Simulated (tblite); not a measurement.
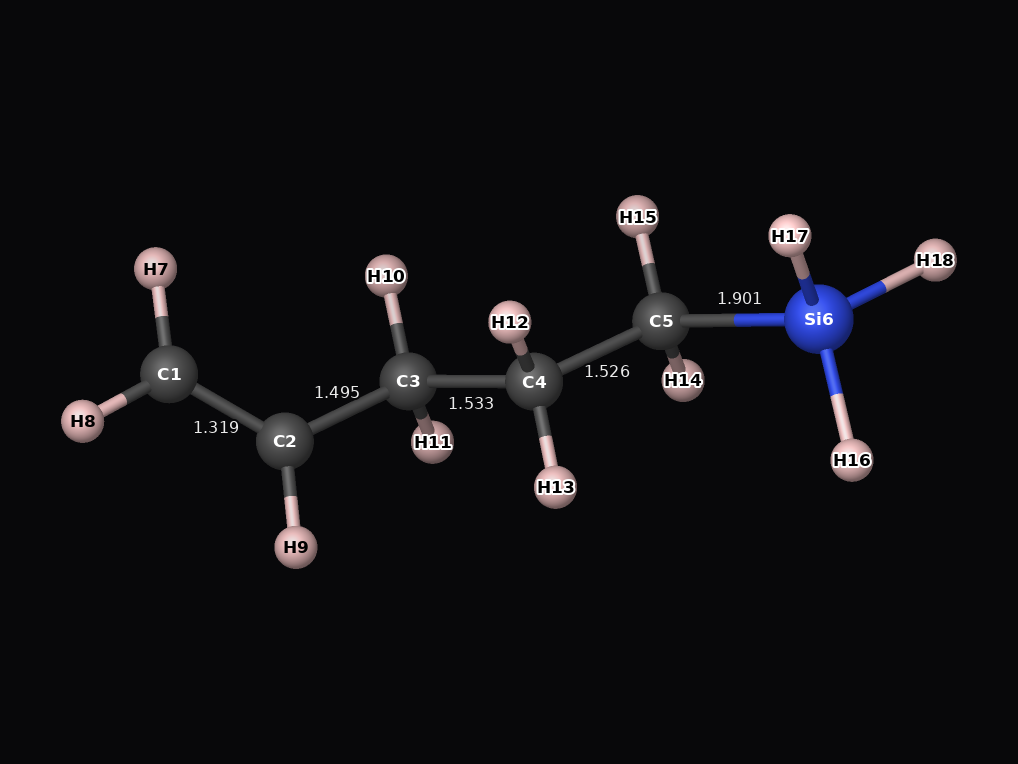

Bond lengths are marked in Å; every bond is drawn as one stick. The geometry was computed by an optimisation with GFN2-xTB. A GFN2-xTB frequency run at this geometry shows a minimum.

Q: Which of the marked bonds are single, double, triple or aromatic?

A: C1–C2 double; C2–C3 single; C3–C4 single; C4–C5 single; C5–Si6 single.

Q: Write the SMILES.

A: C=CCCC[SiH3]

Run time: the GFN2-xTB harmonic vibrations run behind this (18 atoms in its input) needed 0.51 s on one thread of Intel Xeon Platinum 8488C, with a peak memory of 0.18 GiB. The host was shared, so the time is rough.
